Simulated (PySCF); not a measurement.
# Run report: Zn⁺, atomic calculation

- system: Zn⁺, configuration 1s2 2s2 2p6 3s2 3p6 3d10 4s1, multiplicity 2.
- method: unrestricted r2SCAN, x2c-TZVPPall, spin-free X2C-1e, Gaussian nucleus (PySCF)

The input:
```python
from pyscf import gto, scf, dft, mp, cc
import basis_set_exchange as bse
mol = gto.M(atom="Zn 0 0 0", charge=1, spin=1, symmetry="D2h",
            basis=gto.basis.parse(bse.get_basis("x2c-TZVPPall", elements=["Zn"], fmt="nwchem")),
            nucmod="G")
mf = dft.UKS(mol, xc="R2SCAN").sfx2c1e()
mf.irrep_nelec = {'Ag': (6, 5), 'B1g': (1, 1), 'B2g': (1, 1), 'B3g': (1, 1), 'B1u': (2, 2), 'B2u': (2, 2), 'B3u': (2, 2)}
mf.kernel()
```

The script is an equivalent of what the driver set up; the driver started from orbitals of its own, so the log can be shorter than this script's would be, and it computed the properties (radii, ⟨L²⟩, response) afterwards. It held the occupations shell by shell, which the script's counts by irreducible representation don't always enforce.

Hardware: 1 CPU thread, shared host.

The program's output (extracts):
```
damping factor = 0
level_shift factor = 0
DIIS = <class 'pyscf.scf.diis.CDIIS'>
diis_start_cycle = 1
diis_space = 10
diis_damp = 0
SCF conv_tol = 1e-09
SCF conv_tol_grad = None
number electrons alpha = 15  beta = 14
XC functionals = R2SCAN
    J. W. Furness, A. D. Kaplan, J. Ning, J. P. Perdew, and J. Sun.,  J. Phys. Chem. Lett. 11, 8208-8215 (2020)
    J. W. Furness, A. D. Kaplan, J. Ning, J. P. Perdew, and J. Sun.,  J. Phys. Chem. Lett. 11, 9248-9248 (2020)
    J. W. Furness, A. D. Kaplan, J. Ning, J. P. Perdew, and J. Sun.,  J. Phys. Chem. Lett. 11, 8208-8215 (2020)
    J. W. Furness, A. D. Kaplan, J. Ning, J. P. Perdew, and J. Sun.,  J. Phys. Chem. Lett. 11, 9248-9248 (2020)
cycle= 1 E= -1795.5203586013  delta_E= -0.00659  |g|= 0.246  |ddm|= 0.226
cycle= 2 E= -1795.49539520135  delta_E= 0.025  |g|= 0.515  |ddm|= 0.194
cycle= 3 E= -1795.52892770983  delta_E= -0.0335  |g|= 0.017  |ddm|= 0.104
cycle= 4 E= -1795.52897762099  delta_E= -4.99e-05  |g|= 0.00133  |ddm|= 0.00694
cycle= 5 E= -1795.52897820745  delta_E= -5.86e-07  |g|= 8.24e-05  |ddm|= 0.004
cycle= 6 E= -1795.52897820986  delta_E= -2.42e-09  |g|= 8.11e-06  |ddm|= 0.000238
cycle= 7 E= -1795.52897820988  delta_E= -1.64e-11  |g|= 1.77e-06  |ddm|= 4.6e-06
converged SCF energy = -1795.52897820988  <S^2> = 0.75195353  2S+1 = 2.0019526
```

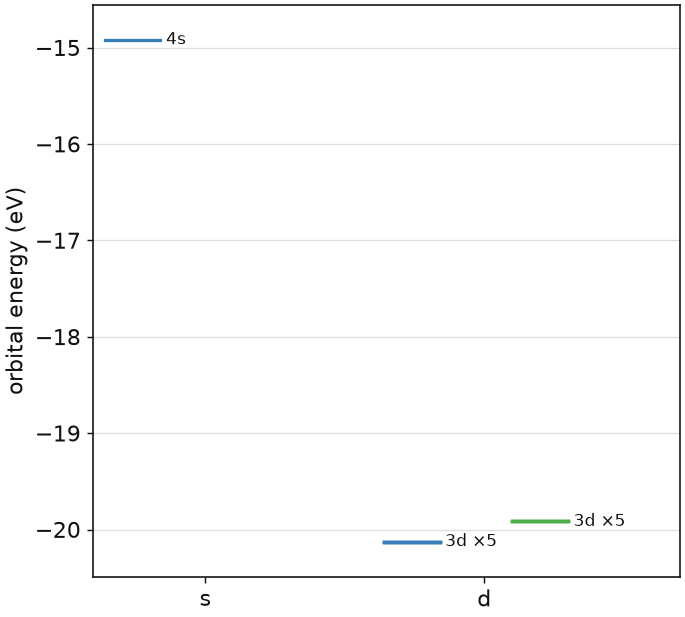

*Orbital energies of the mean field, from the top down to −20.1 eV, by angular momentum, α spin at the left of each column and β at the right; ×n counts the orbitals under one label.*

The highest filled orbital is 4s α at −14.9 eV, the lowest empty one s β at −12.6 eV.

Results in brief:

- outcome: converged
- total energy: −1795.5290 hartree
- ⟨S²⟩: 0.752
- SCF iterations: 7
- CPU time: 3 s (integrals apart)
